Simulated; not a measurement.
**BCu (charge +1): search for lower mean-field states in Python**

The task is a search for lower mean-field states, for BCu (charge +1).

All numbers are computed with an electronic-structure code through its Python package. Level of theory: Hartree-Fock/def2-SVP.

## 1. The system

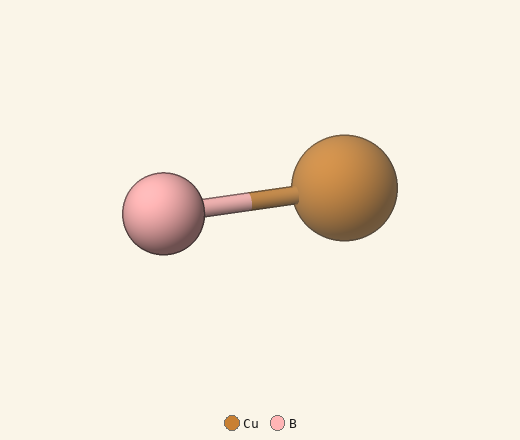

The structure that the script starts from, seen from a chosen angle (copper orange, boron pink).

The script holds or builds the structure itself.

## 2. Script

File states_bcu.py:

```python
"""Does a wider search find a lower mean-field state of BCu(+)?"""

import dft as az
import numpy as np


def main() -> None:
    molecule = (
        az.Crystal.molecule()
        .atom("Cu", (0.0, 0.0, 0.0))
        .atom("B", (0.0, 0.0, 2.05))
    )
    symbols = [site.symbol for site in molecule.cartesian_sites]

    start = np.array([site.position_ang for site in molecule.cartesian_sites])
    for factor in [1.0, 1.3]:
        xyz = (start - start.mean(axis=0)) * factor
        scaled = az.Crystal.molecule()
        for symbol, place in zip(symbols, xyz):
            scaled = scaled.atom(symbol, place.tolist())
        calc = (
            scaled.calculation()
            .basis(gaussian="def2-SVP")
            .functional("hf")
            .charge(1)
            .spin("collinear", total=1)
        )
        for search in ("off", "standard"):
            try:
                report = calc.scf(lower_state_search=search).run().report
            except az.DftError as error:
                print(f"x{factor} search {search}: {type(error).__name__}")
                continue
            state = report["mean_field"]["state"]
            print(f"all distances x{factor}, search {search:8s} E = {report['free_energy_ev']:.5f} eV  <S^2> = {abs(state['spin_squared']):.3f}  other states met: {len(report['mean_field']['others'])}")


if __name__ == "__main__":
    main()
```

## 3. The input behind the calls

The engine receives this input (first run):

```yaml
crystal:
  periodic: [false, false, false]
  atoms:
    - { symbol: Cu, position_ang: [0.0, 0.0, -1.025] }
    - { symbol: B, position_ang: [0.0, 0.0, 1.025] }
basis:
  gaussian:
    orbitals: def2-SVP
hamiltonian:
  xc: hf
magnetization:
  spin_polarized: true
  initial_magnetization: 1.0
total_charge: 1.0
scf:
  lower_state_search: "off"
```

## 4. Launch

Started as:

```bash
python states_bcu.py
```

Standard output:

```text
all distances x1.0, search off      E = -45252.57555 eV  <S^2> = 0.762  other states met: 0
all distances x1.0, search standard E = -45252.57555 eV  <S^2> = 0.762  other states met: 2
all distances x1.3, search off      E = -45252.49069 eV  <S^2> = 0.763  other states met: 0
all distances x1.3, search standard E = -45252.49069 eV  <S^2> = 0.763  other states met: 6
```

It took 6.3 s on 1 thread of Arm Neoverse V1, shared host; peak memory 0.17 GiB.

## 5. Inputs of later runs

The engine's inputs for the other runs:

Run 2, against run 1:

```diff
@@ -16 +16 @@
-  lower_state_search: "off"
+  lower_state_search: standard
```

Run 3, against run 1:

```diff
@@ -4,2 +4,2 @@
-    - { symbol: Cu, position_ang: [0.0, 0.0, -1.025] }
-    - { symbol: B, position_ang: [0.0, 0.0, 1.025] }
+    - { symbol: Cu, position_ang: [0.0, 0.0, -1.3325] }
+    - { symbol: B, position_ang: [0.0, 0.0, 1.3325] }
```

Run 4, against run 1:

```diff
@@ -4,2 +4,2 @@
-    - { symbol: Cu, position_ang: [0.0, 0.0, -1.025] }
-    - { symbol: B, position_ang: [0.0, 0.0, 1.025] }
+    - { symbol: Cu, position_ang: [0.0, 0.0, -1.3325] }
+    - { symbol: B, position_ang: [0.0, 0.0, 1.3325] }
@@ -16 +16 @@
-  lower_state_search: "off"
+  lower_state_search: standard
```

## 6. The runs side by side

From the records of these 4 runs:

| run | search | energy from run 1 (eV) | <S²> | SCF cycles | CPU time (s) |
| --- | --- | --- | --- | --- | --- |
| 1 | off | 0.0000 | 0.76 | 19 | 0.32 |
| 2 | standard | 0.0000 | 0.76 | 242 | 1.9 |
| 3 | off | 0.0849 | 0.76 | 17 | 0.32 |
| 4 | standard | 0.0849 | 0.76 | 256 | 2.9 |

## 7. Results

```
                       quantity  value
lower state found by the search   none
                  runs compared      4
```

The search finds no state below that of the single start. All 4 runs converged (17 to 256 cycles). What to keep in mind:
- The count of other states can hold repeated and symmetry-equivalent ends of the search; scaling all distances is a test, and for more than two atoms no physical path.
- The run takes the species as open-shell (spin multiplicity 2), which needn't be its ground state.
- The spin state was assumed, and another may lie lower.
